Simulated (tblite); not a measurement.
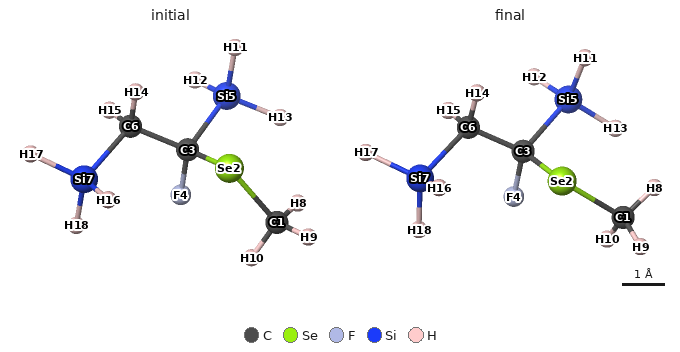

The structure of C₃H₁₁FSeSi₂ before (left) and after (right) a relaxation, at one scale.

The picture is a ball-and-stick view, seen at a tilt.

Computed with GFN2-xTB geometry optimisation, gas phase (tblite). 

Question: What changed between the two?

Answer: The largest move after the best rigid fit is that of H10, 0.83 Å. Largest moves by element: H 0.83 Å, Se 0.36 Å, C 0.20 Å, F 0.18 Å, Si 0.14 Å. Near-neighbour distances that change, for instance: Se2–Si7 3.572 → 3.467 Å, Se2–C3 1.946 → 2.001 Å, C3–Si5 1.876 → 1.928 Å, C6–Si7 1.876 → 1.913 Å. Bond angles that change, for instance: Se2–C3–F4 111.7° → 105.4°, Si5–C3–C6 108.7° → 113.0°, C1–Se2–C3 95.3° → 98.8°. Among other motions, groups turn about C1–Se2 by about 25°. Over 153 geometry steps the energy falls by 4.74 kcal/mol. The run took 2.1 s on 1 thread of Intel(R) Xeon(R) Processor, with other jobs on the host.
